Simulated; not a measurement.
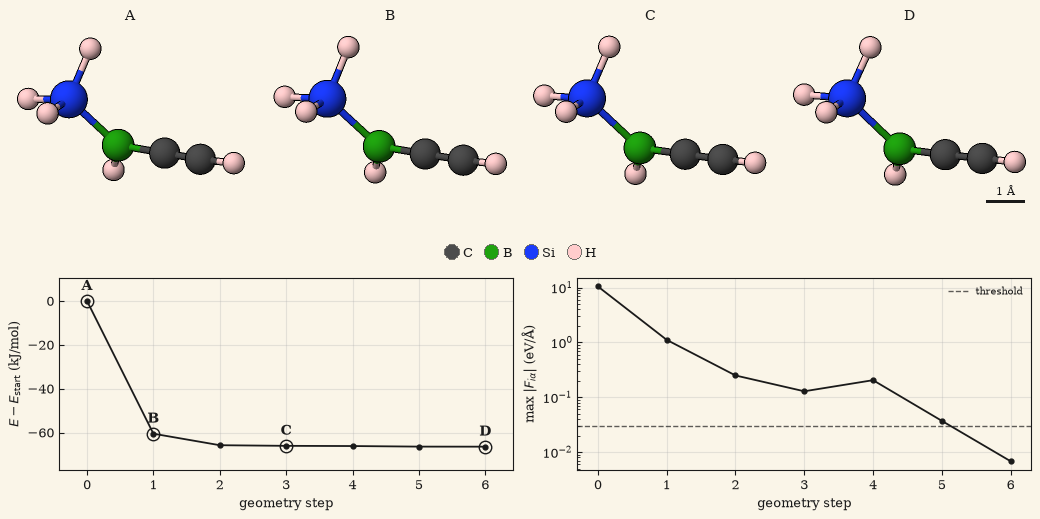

Frames of a relaxation of C2H5BSi (coarse preliminary run), marked on the history of the run. The picture is a ball-and-stick view, seen from a free direction.

The start comes from a force field.

The calculation used RKS PBE-D4/def2-SVP. (force threshold 0.03 eV/Å; at most 200 steps)

Describe the path.

The largest move after the best rigid fit is that of an H atom, 0.16 Å. Largest moves by element: H 0.16 Å, B 0.13 Å, C 0.08 Å, Si 0.06 Å. Among the contacts that change: B–Si 1.857 → 2.027 Å, C–C 1.153 → 1.236 Å, H–Si 1.451 → 1.506 Å, H–Si 1.554 → 1.510 Å. Bond angles that change, for instance: C–B–Si 123.0° → 119.1°, C–C–H 175.8° → 179.5°, Si–B–H 119.1° → 121.7°. Over 6 geometry steps the energy falls by 66.4 kJ/mol. The largest force component goes from 10 to 0.0068 eV/Å. From step 0 to 1: an H atom moves most (0.11 Å), energy −60.5 kJ/mol. From step 1 to 3: the B atom moves most (0.06 Å), energy −5.54 kJ/mol. From step 3 to 6: C and H atoms move most (0.03 Å), energy −0.38 kJ/mol.

The run behind this (9 atoms in its input) needed 8 s (wall time) on 2 threads of Arm Neoverse V2. The command was `dft run in.yaml --threads 2 --pin off --events-out ev --progress --plain --max-ram 4352MiB`. The host was shared, and the program was a development build.
